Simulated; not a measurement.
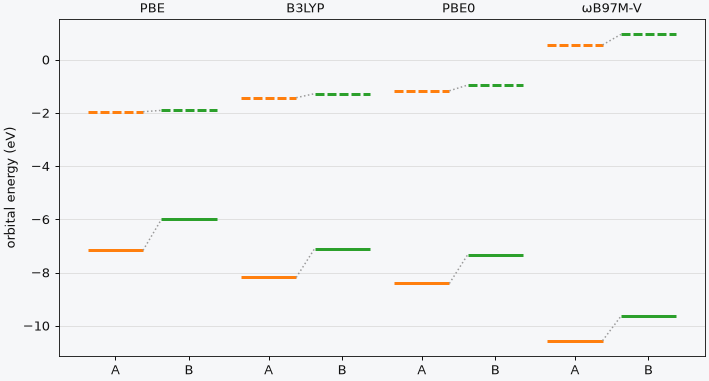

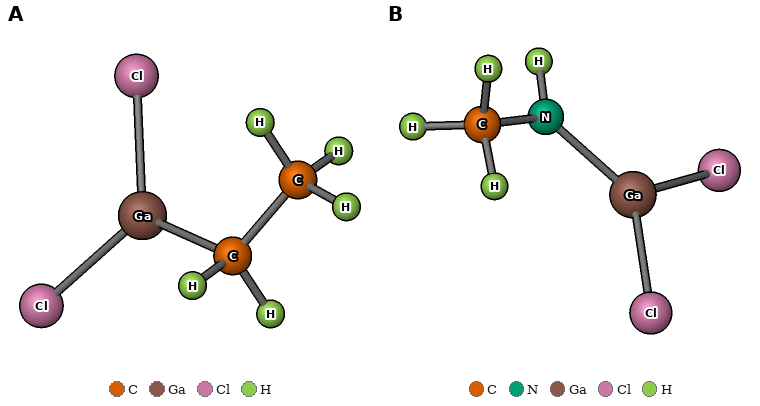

One change: A, C₂H₅Cl₂Ga (SMILES C[CH2][Ga]([Cl])[Cl]), becomes B, CH₄Cl₂GaN (SMILES C[NH][Ga]([Cl])[Cl]). C₂H₅ on Ga is replaced by CH₄N (bound through N). HOMO (solid) and LUMO (dashed) computed in def2-TZVPP at PBE0-D4/def2-TZVP geometries, both minima by their frequencies, gas phase. Empty levels above zero depend strongly on the basis.

### What does the change do to HOMO and LUMO?

PBE: the HOMO rises by 1.16 eV, the LUMO rises by 0.05 eV, and the separation goes from 5.21 to 4.09 eV. B3LYP: the HOMO rises by 1.08 eV, the LUMO rises by 0.15 eV, and the separation goes from 6.76 to 5.83 eV. PBE0: the HOMO rises by 1.09 eV, the LUMO rises by 0.22 eV, and the separation goes from 7.24 to 6.37 eV. ωB97M-V: the HOMO rises by 0.92 eV, the LUMO rises by 0.40 eV, and the separation goes from 11.12 to 10.59 eV.

### Do the functionals agree on the effect?

They agree on the direction for both levels; the HOMO shift lies between 0.92 and 1.16 eV and the LUMO shift between 0.05 and 0.40 eV, while the separations themselves differ by up to 6.5 eV between functionals.

Note: one conformer of each flexible molecule.
